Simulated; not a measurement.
# Al₃GaSb₄: phonon calculation

The run: phonon calculation of Al₃GaSb₄ (8 atoms in the cell). Method and program: DFT PBE, scalar-relativistic, plane waves, PAW.

The structure was made by a generator, so it may or may not be a known phase. The run did not end well. Figures and captions count atoms from 1; the log counts them from 0 in places.

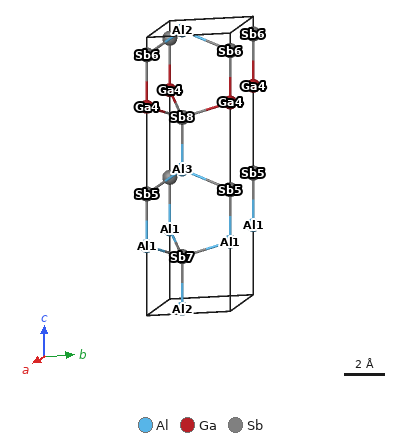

**Figure 1.** The structure as given in the input (ball-and-stick view of the cell of the calculation, seen slightly off an axis; atoms are numbered from 1 in the order of the input). An atom can appear more than once, as a periodic image. Near neighbours in the periodic cell (some may lie outside the picture): Al has 4 Sb at 2.69 to 2.71 Å; Ga has 4 Sb at 2.69 to 2.70 Å; Sb has 4 Al at 2.69 to 2.71 Å; Sb has 3 Al at 2.69 Å and 1 Ga at 2.70 Å; Sb has 1 Al at 2.71 Å and 3 Ga at 2.69 Å.

Input file:
```yaml
crystal:
  lattice:
    - [4.3866272617, 0.0, 0.0]
    - [-2.1933136309, 3.7989306455, 0.0]
    - [0.0, 0.0, 14.4497794544]
  atoms:
    - { symbol: Al, position: [0.0, 0.0, 0.2501884853] }
    - { symbol: Al, position: [0.6666666667, 0.3333333333, 0.999876994] }
    - { symbol: Al, position: [0.6666666667, 0.3333333333, 0.5002501225] }
    - { symbol: Ga, position: [0.0, 0.0, 0.7505843037] }
    - { symbol: Sb, position: [0.0, 0.0, 0.4373262123] }
    - { symbol: Sb, position: [0.0, 0.0, 0.9373098169] }
    - { symbol: Sb, position: [0.6666666667, 0.3333333333, 0.1871360206] }
    - { symbol: Sb, position: [0.6666666667, 0.3333333333, 0.6875280447] }
basis:
  ecutwfc: 420
kpoints:
  mp_grid: { grid: [12, 12, 4] }
hamiltonian:
  xc: pbe
scf:
  occupations: { method: fixed }
output:
  eigenvalues: true
phonons:
  method: dfpt
  dielectric: true
  rigid_motions: translations
  eigenvectors: true
  qmesh: [2, 2, 1]
  temperatures: { t_max: 1000, t_step: 100 }
  qpath:
    path:
      - [[0.0, 0.0, 0.0], [0.5, 0.0, 0.0], [0.33333333, 0.33333333, 0.0], [0.0, 0.0, 0.0], [0.0, 0.0, 0.5], [0.5, 0.0, 0.5], [0.33333333, 0.33333333, 0.5], [0.0, 0.0, 0.5]]
      - [[0.5, 0.0, 0.5], [0.5, 0.0, 0.0]]
      - [[0.33333333, 0.33333333, 0.5], [0.33333333, 0.33333333, 0.0]]
    npoints: 8
```

Run on 4 threads of Intel Xeon (Granite Rapids), 128 GiB of memory available, shared host.

Run as:
```bash
dft run input.yaml --threads 4 --pin off --max-ram 8192MiB --backend cpu --events-out ev --progress --plain --runs-dir out
```

Output:
```
Warning: phonons: the dynamical matrix that this run interpolates holds no multipole term above the dipole-dipole one, and a site of this crystal is no centre of inversion, so its interpolated transverse optical and acoustic branches and sound speeds can stay off near Gamma, and the density of states and the thermodynamics with them. What a run solves at a wave vector of phonons.qpoints, Gamma apart, where the deck admits one, is free of this, and under fd what a larger phonons.supercell samples
Engine: dft, x86_64-unknown-linux-gnu
Pseudopotentials: kind: paw
Pseudopotential: Al, paw, valence charge 3, recommended cutoff 420 eV (normal), Al.paw
Pseudopotential: Ga, paw, valence charge 13, recommended cutoff 420 eV (normal), Ga.paw
Pseudopotential: Sb, paw, valence charge 15, recommended cutoff 420 eV (normal), Sb.paw
Functional definition: PBE
  parameter kappa = 0.804
  parameter beta = 0.06672455060314922
  exchange = pbe_x(kappa = kappa, mu = beta*pi^2/3)
  correlation = pbe_c(beta = beta)
Crystal: 8 atoms, lattice volume = 240.798 Å³
Basis set: ecut = 420 eV, 4699 PW (Γ), exchange–correlation on 60×60×200 points (8 copies of the dense FFT grid, shifted against one another)
Bands: 50, of which v1, the nominal top of the filled ones, is band 41 counted from 1 (40 counted from 0)
Symmetry: 6 space group operations
k-points: 164 of 576 (irreducible under 2 space group operations, time reversal used)
Non-local potential: Al, projectors of the file, l = 0: 2, l = 1: 2, l = 2: 1
Non-local potential: Ga, projectors of the file, l = 0: 2, l = 1: 2, l = 2: 3, l = 3: 1
Non-local potential: Sb, projectors of the file, l = 0: 2, l = 1: 2, l = 2: 2, l = 3: 2
PAW form: soft (Blöchl's): semilocal exchange-correlation on the pseudo side does not see the compensation charge
PAW one-centre angular grid: Al, 110 points (default); XC on 64 Gauss nodes
PAW one-centre angular grid: Ga, 590 points (default); XC on 64 Gauss nodes
PAW one-centre angular grid: Sb, 590 points (default); XC on 64 Gauss nodes
Initial density: superposition of atomic densities (neutral atoms: chi_scale 0, normalization atom), corrected by the library's trained network
Initial wavefunctions: pseudopotential atomic-orbital guess
Functional: x = pbe(κ = 0.804, μ = 0.2195149727645171), c = pbe(β = 0.06672455060314922)
SCF iter   1: F=—  HF=-31334.781372 eV  |F-HF|=—  |Δ(HF+E_count)|=         —  Δρ=1.36e-3  dr2=1.36e-2  ethr=1.77e-3  ⟨swp⟩=5.2  Hψ=27491  notcnv=0  defer=984
preconditioner: auto → Resta (q_TF=auto, 2.280 Å⁻¹)  ε∞=3.5  [insulator: Δε(μ)=0.391 eV  Ē_g=9.809 eV  n_scr=52 (ndim 8)  ℏωp=15.5 eV  f_vac=0.040  ε∞_Penn≈3.5]
SCF iter   2: F=—  HF=-31334.776682 eV  |F-HF|=—  |Δ(HF+E_count)|=   4.69e-3  Δρ=8.40e-4  dr2=3.33e-3  ethr=1.65e-5  ⟨swp⟩=2.8  Hψ=14983  notcnv=0  defer=1148
SCF iter   3: F=—  HF=-31334.776577 eV  |F-HF|=—  |Δ(HF+E_count)|=   1.05e-4  Δρ=3.62e-4  dr2=6.52e-4  ethr=4.06e-6  ⟨swp⟩=2.0  Hψ=11362  notcnv=0  defer=1148
SCF iter   4: F=—  HF=-31334.776712 eV  |F-HF|=—  |Δ(HF+E_count)|=   1.35e-4  Δρ=1.33e-4  dr2=7.48e-5  ethr=7.95e-7  ⟨swp⟩=2.0  Hψ=11357  notcnv=0  defer=1148
SCF iter   5: F=—  HF=-31334.776724 eV  |F-HF|=—  |Δ(HF+E_count)|=   1.25e-5  Δρ=7.03e-5  dr2=1.60e-5  ethr=9.12e-8  ⟨swp⟩=2.0  Hψ=11034  notcnv=0  defer=751
SCF iter   6: F=—  HF=-31334.776729 eV  |F-HF|=—  |Δ(HF+E_count)|=   4.98e-6  Δρ=2.17e-5  dr2=2.35e-6  ethr=1.95e-8  ⟨swp⟩=2.0  Hψ=11034  notcnv=0  defer=665
SCF iter   7: F=—  HF=-31334.776747 eV  |F-HF|=—  |Δ(HF+E_count)|=   1.81e-5  Δρ=7.62e-6  dr2=2.32e-7  ethr=2.86e-9  ⟨swp⟩=2.0  Hψ=10221  notcnv=0  defer=641
SCF iter   8: F=—  HF=-31334.776748 eV  |F-HF|=—  |Δ(HF+E_count)|=   3.95e-7  Δρ=2.10e-6  dr2=1.65e-8  ethr=2.83e-10  ⟨swp⟩=2.0  Hψ=10215  notcnv=0  defer=641
SCF iter   9: F=—  HF=-31334.776748 eV  |F-HF|=—  |Δ(HF+E_count)|=   3.48e-8  Δρ=7.95e-7  dr2=6.79e-9  ethr=2.02e-11  ⟨swp⟩=2.0  Hψ=11034  notcnv=0  defer=641
SCF iter  10: F=—  HF=-31334.776748 eV  |F-HF|=—  |Δ(HF+E_count)|=   3.37e-9  Δρ=2.83e-7  dr2=3.45e-10  ethr=8.28e-12  ⟨swp⟩=2.0  Hψ=11034  notcnv=0  defer=641
SCF iter  11: F=-31334.776748 eV  HF=-31334.776748 eV  |F-HF|=7.64e-11  |Δ(HF+E_count)|=   1.05e-9  Δρ=1.19e-7  dr2=5.28e-11  ethr=1.00e-12  ⟨swp⟩=16.6  Hψ=56243  notcnv=0
SCF 1 converged in 11 iterations: F = -31334.776748 eV  dr2 = 5.28e-11
  greatest PAW one-centre occupation: 0.995 electrons in one spin orbital (limit 2), on the Sb atom at site 7 (counted from 0), in its partial waves of l = 2
DFPT response loops at Γ: preconditioner auto → Resta (q_TF=auto, 2.280 Å⁻¹)  ε∞=12.4 (no band partly filled); β = 1.00, the filter's whole step (`scf.mixing.beta` (0.50) is not read by the response loops at its default; to damp them type it under 1.00, their step now; it binds the ground state too); Broyden in place of MSR1
the response loops of the zone centre start from zero, take more passes and end by a threshold: the memory limit or budget leaves too little room for the subspace of the ground state's own states beside the solves, or none could be made (phonons.method)
── the response to a field inside a basis, on 26×26×8 k-points: an SCF that follows is theirs, and a resumed run solves both again ──
── the response to a field inside a basis, on 26×26×8 k-points: an SCF that follows is theirs, and a resumed run solves both again ──
── the response to a field inside a basis, on 18×18×6 k-points: an SCF that follows is theirs, and a resumed run solves both again ──
Bands: 42, of which v1, the nominal top of the filled ones, is band 41 counted from 1 (40 counted from 0)
k-points: 513
Initial density: handed on by an earlier stage of this run
Initial wavefunctions: pseudopotential atomic-orbital guess (no wavefunctions were taken with the density)
Eigensolver: Dense (513 Hₖ)
SCF iter   1: F=—  HF=-31334.464493 eV  |F-HF|=—  |Δ(HF+E_count)|=         —  Δρ=3.85e-4  dr2=2.49e-4  ethr=1.00e-1
preconditioner: auto → Resta (q_TF=auto, 2.280 Å⁻¹)  ε∞=4.4  [insulator: Δε(μ)=0.430 eV  Ē_g=8.419 eV  n_scr=52 (ndim 8)  ℏωp=15.5 eV  f_vac=0.039  ε∞_Penn≈4.4]
SCF iter   2: F=—  HF=-31334.464493 eV  |F-HF|=—  |Δ(HF+E_count)|=   6.05e-7  Δρ=2.02e-4  dr2=7.24e-5  ethr=3.03e-7
SCF iter   3: F=—  HF=-31334.464522 eV  |F-HF|=—  |Δ(HF+E_count)|=   2.98e-5  Δρ=5.30e-5  dr2=6.44e-6  ethr=8.83e-8
SCF iter   4: F=—  HF=-31334.464523 eV  |F-HF|=—  |Δ(HF+E_count)|=   1.02e-6  Δρ=2.10e-5  dr2=1.55e-6  ethr=7.86e-9
SCF iter   5: F=—  HF=-31334.464524 eV  |F-HF|=—  |Δ(HF+E_count)|=   8.90e-7  Δρ=7.39e-6  dr2=2.88e-7  ethr=1.88e-9
SCF iter   6: F=-31334.464525 eV  HF=-31334.464525 eV  |F-HF|=2.08e-8  |Δ(HF+E_count)|=   2.83e-7  Δρ=2.31e-6  dr2=3.92e-8  ethr=3.52e-10
SCF 1 converged in 6 iterations: F = -31334.464525 eV  dr2 = 3.92e-8
  greatest PAW one-centre occupation: 0.995 electrons in one spin orbital (limit 2), on the Sb atom at site 5 (counted from 0), in its partial waves of l = 2
── the response to a field inside a basis, on 12×12×4 k-points: an SCF that follows is theirs, and a resumed run solves both again ──
k-points: 156
Eigensolver: Dense (156 Hₖ)
SCF iter   1: F=—  HF=-31334.477766 eV  |F-HF|=—  |Δ(HF+E_count)|=         —  Δρ=3.87e-4  dr2=2.59e-4  ethr=1.00e-1
preconditioner: auto → Resta (q_TF=auto, 2.280 Å⁻¹)  ε∞=4.4  [insulator: Δε(μ)=0.431 eV  Ē_g=8.404 eV  n_scr=52 (ndim 8)  ℏωp=15.5 eV  f_vac=0.039  ε∞_Penn≈4.4]
SCF iter   2: F=—  HF=-31334.477763 eV  |F-HF|=—  |Δ(HF+E_count)|=   3.49e-6  Δρ=2.02e-4  dr2=7.44e-5  ethr=3.16e-7
SCF iter   3: F=—  HF=-31334.477792 eV  |F-HF|=—  |Δ(HF+E_count)|=   2.95e-5  Δρ=5.58e-5  dr2=7.29e-6  ethr=9.07e-8
SCF iter   4: F=—  HF=-31334.477793 eV  |F-HF|=—  |Δ(HF+E_count)|=   8.17e-7  Δρ=2.12e-5  dr2=1.62e-6  ethr=8.89e-9
SCF iter   5: F=—  HF=-31334.477794 eV  |F-HF|=—  |Δ(HF+E_count)|=   1.03e-6  Δρ=7.21e-6  dr2=3.20e-7  ethr=1.97e-9
SCF iter   6: F=-31334.477794 eV  HF=-31334.477794 eV  |F-HF|=2.09e-8  |Δ(HF+E_count)|=   2.65e-7  Δρ=2.59e-6  dr2=4.94e-8  ethr=3.91e-10
SCF 1 converged in 6 iterations: F = -31334.477794 eV  dr2 = 4.94e-8
DFPT response loops at Γ: preconditioner auto → Resta (q_TF=auto, 2.280 Å⁻¹)  ε∞=11.8 (no band partly filled); β = 1.00, the filter's whole step (`scf.mixing.beta` (0.50) is not read by the response loops at its default; to damp them type it under 1.00, their step now; it binds the ground state too); Broyden in place of MSR1
WARN: field response: inside a basis, on 12×12×4 points, memory doesn't hold the 26×26×8 that were asked: take ε∞, Z* and everything formed from them with what they may err, as stated (eps_inf_uncertainty, zstar_uncertainty_e), and compare with field_mesh: kpoints on a denser kpoints.mp_grid
WARN: field response: ε∞ stands inside a basis, on 12×12×4 points; the force constants stand on the 12×12×4 k-mesh, whose period is 9.18 times the interband length at k = (0.0000, 0.0000, 0.0000), direct gap 0.389 eV, under 14: take them and everything formed from them as unconverged, and compare with a denser kpoints.mp_grid
phonons.qmesh, q = [0.0000, -0.5000, 0.0000]: its response loops start from zero, take more passes and end by a threshold: the memory limit or budget leaves too little room for the subspace of the ground state's own states beside the solves, or none could be made (phonons.method)
NSCF: frozen V_eff on 69 k-points
NSCF: frozen V_eff on 328 k-points
DFPT response loops at q = (0, -0.5, 0) (fractional): preconditioner auto → Resta (q_TF=auto, 2.280 Å⁻¹)  ε∞=12.4 (no band partly filled); β = 1.00, the filter's whole step (`scf.mixing.beta` (0.50) is not read by the response loops at its default; to damp them type it under 1.00, their step now; it binds the ground state too); Broyden in place of MSR1
```

Outcome:

- outcome: stopped at the time limit
- space group (tolerance 0.01 Å): P3m1 (156)
- wall time: 43 min (CPU time 2.8 h)
- peak memory: 7.7 GiB

The run was cut off by its time limit, so the output is incomplete. Notes on the run: the k-point mesh is coarse for the field response.
